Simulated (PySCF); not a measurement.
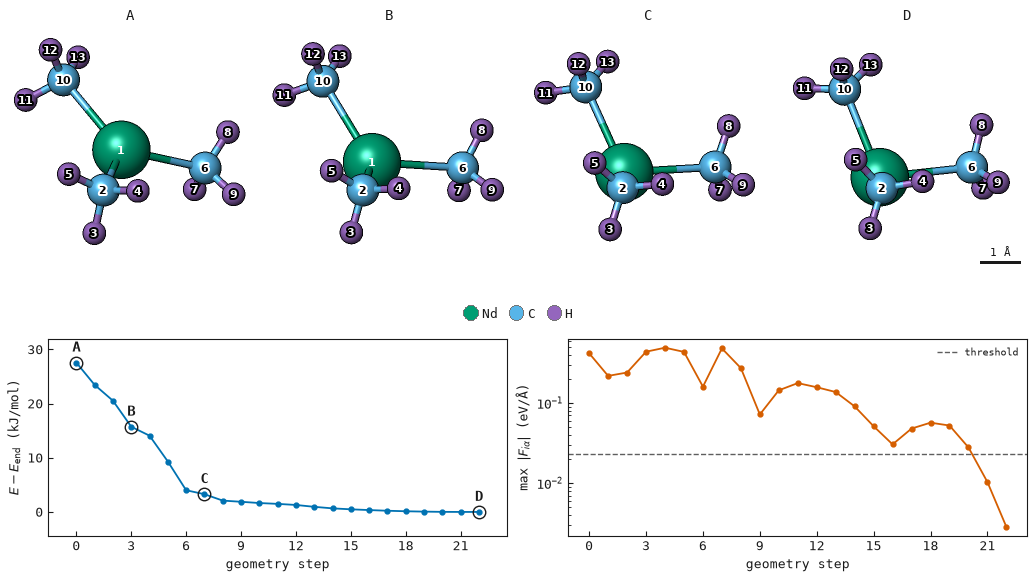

Frames of a relaxation of C₃H₉Nd, marked on the history of the run. The picture is a ball-and-stick view, seen from a free direction.

The start is a saddle point found before, displaced along its imaginary mode.

Level of theory: PySCF 2.14.0, RKS PBE, Nd lcecp-1-SVP with ECP49, C def2-SVP, H def2-SVP; non-relativistic Hamiltonian with scalar-relativistic core potentials; density fitting. Settings: symmetry kept (C3).

Q: What happens along the run?

A: After 22 geometry steps the energy has fallen by 27.6 kJ/mol. Largest force component: 0.42 eV/Å at the start, 0.0028 eV/Å at the end. The atom that moves furthest after the best rigid fit is Nd1 (0.97 Å). By element the largest moves are Nd 0.97 Å, H 0.67 Å, C 0.27 Å. Near-neighbour distances that change, for instance: Nd1–C10 2.455 → 2.421 Å, C10–H11 1.138 → 1.116 Å, C10–H12 1.133 → 1.115 Å, C10–H13 1.125 → 1.114 Å. Bond angles that change, for instance: C2–Nd1–C6 119.7° → 103.3°, Nd1–C10–H11 106.3° → 113.9°, Nd1–C10–H12 115.4° → 110.4°. From step 0 to 3: Nd1 moves most (0.44 Å), energy −11.8 kJ/mol. From step 3 to 7: Nd and H atoms move most (0.35 Å), energy −12.5 kJ/mol. From step 7 to 22: Nd and H atoms move most (0.18 Å), energy −3.27 kJ/mol.

```tsv
step	E − E(0), kJ/mol	largest force component, eV/Å
0	0.00	0.4195
1	-4.11	0.2188
2	-7.03	0.2410
3	-11.83	0.4386
4	-13.48	0.4922
5	-18.25	0.4362
6	-23.55	0.1607
7	-24.28	0.4823
8	-25.47	0.2737
9	-25.68	0.0721
10	-25.92	0.1445
11	-26.07	0.1777
12	-26.27	0.1579
13	-26.61	0.1375
14	-26.90	0.0909
15	-27.07	0.0514
16	-27.21	0.0305
17	-27.34	0.0481
18	-27.43	0.0569
19	-27.50	0.0524
20	-27.54	0.0279
21	-27.56	0.0103
22	-27.56	0.0028
```

The PySCF run behind this (13 atoms in its input) took 1.9 min on 2 threads of Arm Neoverse V2. The host was shared with other jobs, which can slow a run.
